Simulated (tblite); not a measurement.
## Frequency calculation, with input and output: C$_{7}$H$_{11}$BN$_{2}$

System: C$_{7}$H$_{11}$BN$_{2}$.
Method: GFN2-xTB harmonic vibrations, gas phase (tblite 0.8.0).

It belongs to a series of runs on one base structure; here: constitutional isomer.

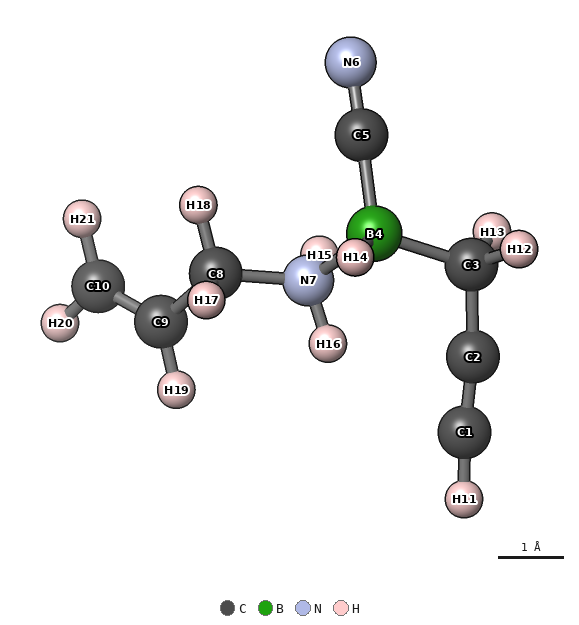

*The structure as given in the input (ball-and-stick view, seen at a tilt; atoms are numbered from 1 in the order of the input).*

Bond lengths as drawn: B–C 1.55 to 1.65 Å, B–H 1.19 Å, B–N 1.63 Å, C–C 1.20 to 1.50 Å, C–H 1.05 to 1.10 Å, C–N 1.15 to 1.47 Å and H–N 1.02 Å.

**Input**
```
{"job": {"kind": "ir", "xc": "GFN2-xTB", "basis": "xTB"}, "charge": 0, "multiplicity": 1}
C      3.040410    -1.372671    -0.432923
C      2.786934    -0.201578    -0.362890
C      2.305101     1.155006    -0.269280
B      0.850938     1.197738     0.502633
C      0.089352     2.513258     0.202017
N     -0.497497     3.470211    -0.045015
N     -0.027097     0.006767    -0.190774
C     -1.311823    -0.300965     0.451571
C     -2.009397    -1.443657    -0.221437
C     -3.227550    -1.375318    -0.723223
H      3.367679    -2.367766    -0.494431
H      3.040436     1.753411     0.271478
H      2.238862     1.569167    -1.280777
H      0.919943     0.957322     1.666903
H     -0.185810     0.266440    -1.163325
H      0.594644    -0.807264    -0.188938
H     -1.107276    -0.549223     1.497447
H     -1.930118     0.599234     0.430498
H     -1.439959    -2.363189    -0.278371
H     -3.698500    -2.221169    -1.193136
H     -3.808190    -0.468809    -0.673498
```

The first line tells a small driver script what to run in tblite; the rest is the geometry in Å.

Command:
```bash
OMP_NUM_THREADS=1 python <driver script> task.json out
```

**Output**
```
mode    cm-1     km/mol
  1      37.8      0.52
  2      49.5      1.05
  3      61.3      4.91
  4      72.1      1.18
  5      96.5     11.59
  6     142.0      5.89
  7     163.1      4.02
  8     201.5     10.27
  9     279.7      1.66
 10     299.8      0.20
 11     316.7      5.96
 12     422.4      2.38
 13     438.6      0.67
 14     468.5      7.57
 15     481.1      3.94
 16     612.7     14.72
 17     634.0     30.32
 18     636.2     17.95
 19     700.2     10.05
 20     731.2     32.66
 21     824.1     46.21
 22     869.0      5.62
 23     900.4      9.58
 24     908.6      4.88
 25     913.0      6.03
 26     948.8      7.92
 27    1008.4      6.35
 28    1019.6     12.25
 29    1037.4     97.16
 30    1043.6      1.63
 31    1081.1     22.83
 32    1100.9     65.70
 33    1138.3      7.04
 34    1158.7     35.17
 35    1188.4    155.84
 36    1232.9     34.25
 37    1267.5      1.74
 38    1281.0     17.96
 39    1319.0      7.99
 40    1408.6      0.40
 41    1462.4      7.47
 42    1463.9      4.43
 43    1504.2     50.93
 44    1717.7      5.44
 45    2270.6     58.93
 46    2354.6    122.97
 47    2468.9    164.34
 48    2933.5     56.43
 49    2966.9     10.87
 50    2985.5     35.36
 51    2997.4      8.24
 52    3051.4     31.66
 53    3105.3     12.49
 54    3136.6     29.97
 55    3235.0     54.42
 56    3338.6      3.71
 57    3389.4      0.30
```

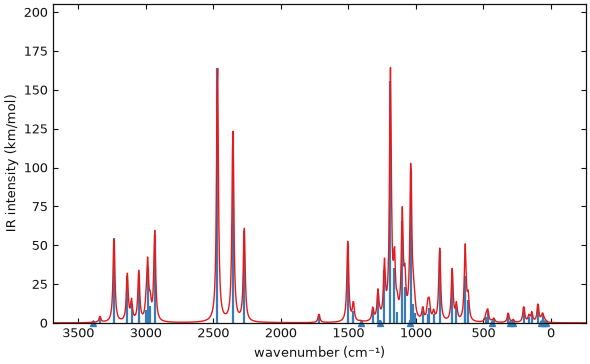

*Harmonic infrared spectrum, unscaled: sticks (degenerate modes added up, dark ones marked on the axis) with a Lorentzian envelope of 16 cm⁻¹ full width, scaled to the tallest stick.*

57 modes from 38 to 3389 cm⁻¹, none imaginary. The strongest line is at 2469 cm⁻¹ (164 km/mol).

**Results in brief**

```csv
quantity,value
outcome,converged
total energy,−749.2187 eV
zero-point energy,104.1820 kcal/mol
hardware,"1 CPU thread, shared host"
wall time,1.4 s
peak memory,0.18 GiB
```

Hardware: one thread of Arm Neoverse N1. The machine was shared with other jobs.
